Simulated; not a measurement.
## Electronic structure of CH$_{5}$BO···H$_{2}$S in real space

```yaml
atoms:
  - { symbol: B, position_ang: [-0.2787, -0.8751, -0.9325] }
  - { symbol: S, position_ang: [2.5388, -0.4488, 0.0301] }
  - { symbol: H, position_ang: [0.1927, -1.0472, -2.0194] }
  - { symbol: H, position_ang: [-0.4215, -1.7682, -0.1401] }
  - { symbol: H, position_ang: [2.2417, 0.1876, 1.1735] }
  - { symbol: O, position_ang: [-0.7735, 0.3509, -0.6726] }
  - { symbol: C, position_ang: [-1.3628, 0.6606, 0.5700] }
  - { symbol: H, position_ang: [2.4207, 0.6761, -0.6918] }
  - { symbol: H, position_ang: [-1.4637, -0.2305, 1.1969] }
  - { symbol: H, position_ang: [-0.7448, 1.3982, 1.0892] }
  - { symbol: H, position_ang: [-2.3489, 1.0965, 0.3967] }
```

The product side of a reaction path; geometry: PBE0-D4/def2-TZVP.

All numbers below come from RKS PBE0-D4/def2-TZVPP.

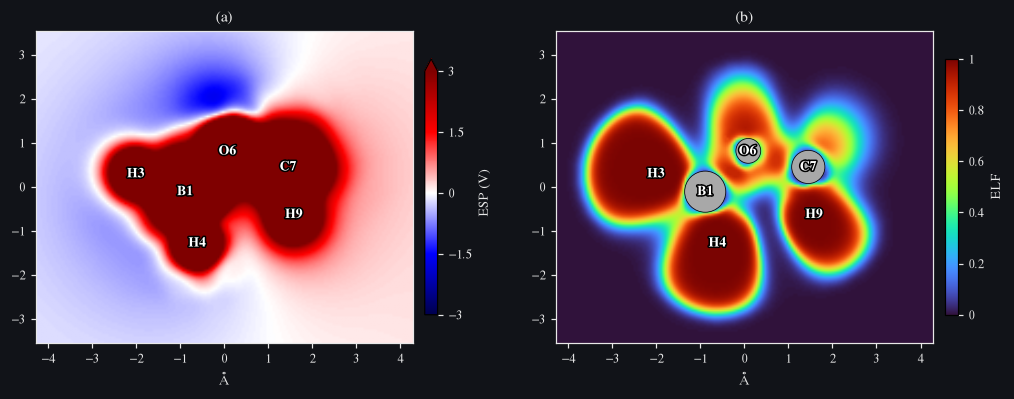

Figure 1. (a) electrostatic potential; (b) electron localisation function on the plane of atoms B1, O6 and C7. Grey discs cover the atomic cores in the ELF map.

### Describe what can be read from this map.

- Atoms in the plane: B, H, O and C.
- B–O (1.35 Å): the ELF peaks at about 0.90 between the atoms, as expected for a short, strongly polar bond.
- C–O (1.41 Å): the ELF peaks at about 0.85 between the atoms; a shared but strongly polarised pair.
- C–H (1.09 Å): the ELF climbs to about 1 towards the hydrogen, as it does in any bond to H: a covalent bond by its length.
- B–H (1.20 Å): the ELF climbs to about 1 towards the hydrogen; a covalent bond by its length.
- The ELF also peaks beside O6, away from the bonds: lone-pair regions.
- Outside the dense part of the complex the potential is most negative (−1.6 V) near O6.

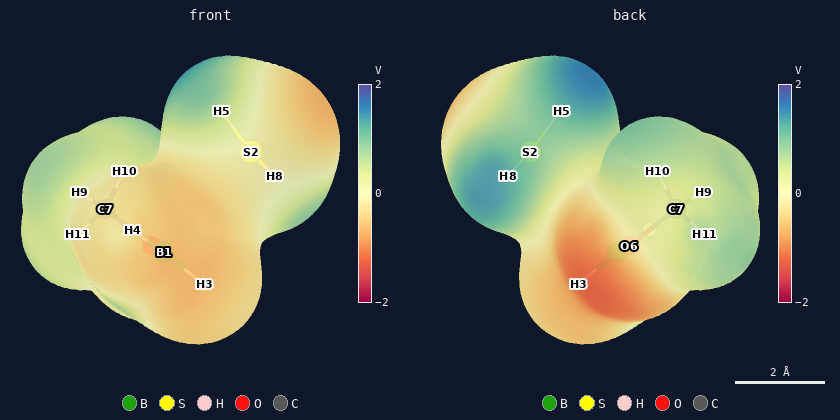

Figure 2. The molecular electrostatic potential painted on the density surface at 0.002 e/bohr³, seen from the front and from behind; red is negative and blue positive.

### Where is the surface potential most negative and most positive?

The most negative region (about −1.2 V) lies over O6, the most positive (about +1.6 V) over H5. O6 is a likely acceptor of a hydrogen bond.

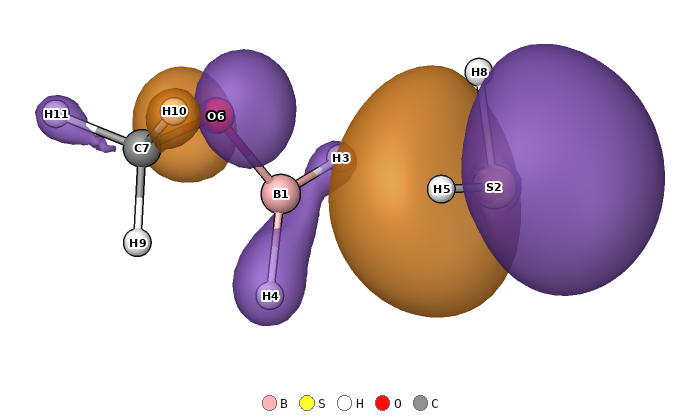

Figure 3. The HOMO at ±0.08 Å⁻³ᐟ² (orange and purple are the two phases), seen from one side.

### Where does this orbital lie, and at what energy?

It lies mainly on S2 (about 80 %) and O6 (about 5 %); largely a lone pair of S2. Its energy is −7.63 eV.

Run time: a run of the PBE0-D4/def2-TZVPP calculation behind this (11 atoms in its input) needed 3.4 s on 4 threads of Arm Neoverse N1. Command: `dft run in.yaml --threads 4 --pin off --events-out ev --progress --plain --max-ram 9574MiB`. The host was shared, so the time is rough. The program was a development build.
